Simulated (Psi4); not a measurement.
**CH4Cd (CdMeH) at MP2/def2-TZVPD (density fitting with def2-universal-jkfit, core potential, density fitting for correlation, sweep point 3)**

What is the electronic atomisation energy of CH4Cd (CdMeH) at MP2/def2-TZVPD (density fitting with def2-universal-jkfit, core potential, density fitting for correlation, sweep point 3)? 

The calculation is run with Psi4 1.11.

## Step 1: The system as given

CH4Cd has 6 atoms, charge 0, and is taken as a singlet. As SMILES, `[H][Cd][CH3]`. Geometry: a GFN2-xTB relaxation, a rough one for these elements and not checked as a minimum.

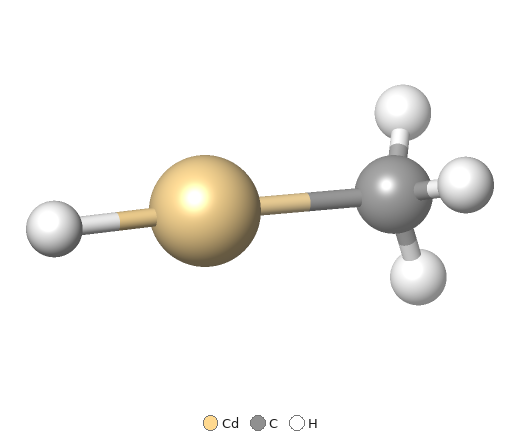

The structure, seen from a chosen angle (cadmium orange, carbon grey, hydrogen white).

## Step 2: A single-point energy at MP2/def2-TZVPD (density fitting with def2-universal-jkfit, core potential, density fitting for correlation, sweep point 3) (run 1)

Contents of job.in:

```
memory 1.6 GB

molecule molecule1 {
  0 1
  Cd    -0.000800     0.032510    -1.368910
  C      0.005670     0.005380     0.807370
  H     -0.440930     0.901040     1.239670
  H      1.014920    -0.070240     1.213800
  H     -0.556200    -0.845730     1.194800
  H     -0.022660    -0.022960    -3.086740
  units angstrom
  symmetry c1
}

set globals {
  puream          true
  scf_type        df
  num_frozen_docc 1
  df_basis_scf    def2-universal-jkfit
}

energy("mp2/def2-TZVPD")
```

On the command line:

```console
$ psi4 job.in job.out -n 1
```

job.out:

```text
Psi4 1.11 release

   => Loading Basis Set <=

    Name: DEF2-TZVPD
    Role: ORBITAL
    Keyword: BASIS

    !!!  WARNING: ECP capability is in beta. Please check occupations closely.  !!!

         ---------------------------------------------------------
                                   SCF
                              RHF Reference
                        1 Threads,   1525 MiB Core
         ---------------------------------------------------------

  ==> Geometry <==

    Molecular point group: c1
    Full point group: C1

    Geometry (in Angstrom), charge = 0, multiplicity = 1:

[... 102 lines left out ...]
   @DF-RHF iter   1:  -206.90560586138957   -1.06146e+00   4.13508e-03 ADIIS/DIIS
[... 4 lines left out ...]
   @DF-RHF iter   6:  -207.03918138340808   -1.68738e-05   8.28232e-06 DIIS
[... 4 lines left out ...]
   @DF-RHF iter  11:  -207.03918258835034   -6.93490e-12   3.99152e-09 DIIS
[... 34 lines left out ...]
    One-Electron Energy =                -465.1357918298792811
[... 18 lines left out ...]
 Dipole Z            :        -21.8840649           22.0349573            0.1508923
[... 47 lines left out ...]
	 Correlation Energy        =      -0.7016466111978613 [Eh]
[... 9 lines left out ...]
	 SCS Total Energy          =    -207.6960009661319191 [Eh]
[... 2 lines left out ...]
	total time  =          0 seconds =       0.00 minutes

    Psi4 run time: 0:00:01.57
```

Run time: 2.4 s. Hardware: 1 thread of Intel Xeon 6975P-C (Granite Rapids), shared host; peak memory 0.23 GiB.

## Step 3: The C atom, same level (run 2)

Contents of input.dat:

```
memory 1.6 GB

molecule m {
  0 3
  C      0.000000     0.000000     0.000000
  symmetry c1
}

set reference uhf
set puream true
set scf_type df
set num_frozen_docc 1
set df_basis_scf def2-universal-jkfit
set maxiter 150

e, wfn = energy("mp2/def2-TZVPD", return_wfn=True)
```

Run the same way, it converges to -37.75881 Eh (log not shown).

Run 3 isn't shown in full; the table further down has it.

## Step 4: The H atom: the energy at UHF/def2-TZVPD (density fitting with def2-universal-jkfit, sweep point 3) (run 4)

Contents of input.dat:

```
memory 1600 mb

molecule {
  0 2
  H      0.000000     0.000000     0.000000
  units angstrom
  symmetry c1
}

set {
  basis def2-TZVPD
  reference uhf
  puream true
  scf_type df
  df_basis_scf def2-universal-jkfit
  maxiter 150
}

E = energy("scf")
```

Run the same way, it converges to -0.49981 Eh (log not shown).

## Step 5: Overview of the runs

| run | level | core potential | SCF iteration cap | frozen core orbitals | partner | energy (Eh) | HOMO energy (eV) | LUMO energy (eV) | correlation energy (mEh) | wall time |
| --- | --- | --- | --- | --- | --- | --- | --- | --- | --- | --- |
| 1 | MP2/def2-TZVPD (density fitting with def2-universal-jkfit, core potential, density fitting for correlation, sweep point 3) | def2 | – | 1 | base | -207.740829 | -9.76 | 1.73 | -701.6 | 2.4 s |
| 2 | UMP2/def2-TZVPD (density fitting with def2-universal-jkfit, density fitting for correlation, sweep point 3) | none | 150 | 1 | atoms | -37.758811 | -11.95 | 0.82 | -66.3 | 1.4 s |
| 3 | MP2/def2-TZVPD (density fitting with def2-universal-jkfit, core potential, density fitting for correlation, sweep point 3) | def2 | – | 0 | atoms | -167.381065 | -7.65 | 1.55 | -497.1 | 1.4 s |
| 4 | UHF/def2-TZVPD (density fitting with def2-universal-jkfit, sweep point 3) | none | 150 | 0 | atoms | -0.499810 | -13.60 | – | – | 0.93 s |

## Step 6: Results

At MP2/def2-TZVPD (density fitting with def2-universal-jkfit, core potential, density fitting for correlation, sweep point 3), 1 core orbital frozen:

| quantity | value |
| --- | --- |
| H atom: total energy | -0.49981 Eh |
| H atom: dipole moment | 0.00 D |
| H atom: HOMO energy (highest over α and β) | -13.60 eV |
| H atom: ⟨S²⟩ | 0.750 |
| electronic atomisation energy | 16.373 eV |

What this shows: Taking the molecule apart into free atoms costs 16.37 eV (378 kcal/mol), before zero-point energy and without spin-orbit coupling. All runs together took 6 s, the longest 2.4 s.
